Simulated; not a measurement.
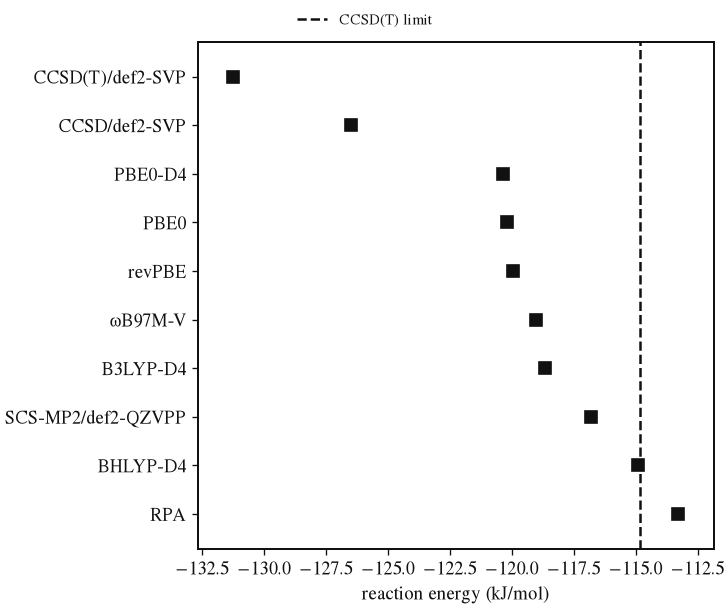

Electronic reaction energy of BGeH₄Cl ([BH2][GeH2][Cl]) + CH₄S (CS) → CH₅BS (BSC) + GeH₃Cl ([Cl][GeH3]) (SMILES in brackets) at several levels (functionals in def2-TZVPP unless a basis is named), isolated molecules at PBE0-D4 triple-zeta geometries, minima by their frequencies, no zero-point or thermal terms. The line is frozen-core CCSD(T) at the basis limit (MP2 extrapolated from triple and quadruple zeta, plus CCSD(T) less MP2 in a smaller set). RPA holds a correlation term that converges slowly with the basis, so part of the distance to the limit is basis error. No dispersion term is added to PBE0 and revPBE. The distance of CCSD(T)/def2-SVP, CCSD/def2-SVP and SCS-MP2/def2-QZVPP to the limit includes basis error.

Question: What do zero-point energy and temperature add?

Answer: Zero-point change 3.9 kJ/mol; at 298.15 K and 1 bar the CCSD(T) limit plus thermal terms gives an enthalpy of reaction of −113.0 and a free energy of −107.5 kJ/mol (harmonic PBE0-D4 modes, ideal gas).

Question: Give the values.

Answer:
| level | kJ/mol | less CCSD(T) limit |
| --- | --- | --- |
| CCSD(T)/def2-SVP | −131.2 | −16.4 |
| CCSD/def2-SVP | −126.5 | −11.6 |
| PBE0-D4 | −120.4 | −5.5 |
| PBE0 | −120.2 | −5.4 |
| revPBE | −120.0 | −5.1 |
| ωB97M-V | −119.0 | −4.2 |
| B3LYP-D4 | −118.7 | −3.8 |
| SCS-MP2/def2-QZVPP | −116.8 | −2.0 |
| BHLYP-D4 | −114.9 | −0.1 |
| RPA | −113.3 | 1.6 |
| CCSD(T) limit | −114.8 | 0.0 |

Caveats: no scalar relativity up to krypton; outer-core shells are correlated without core-valence functions, which makes the correlated values less sure.
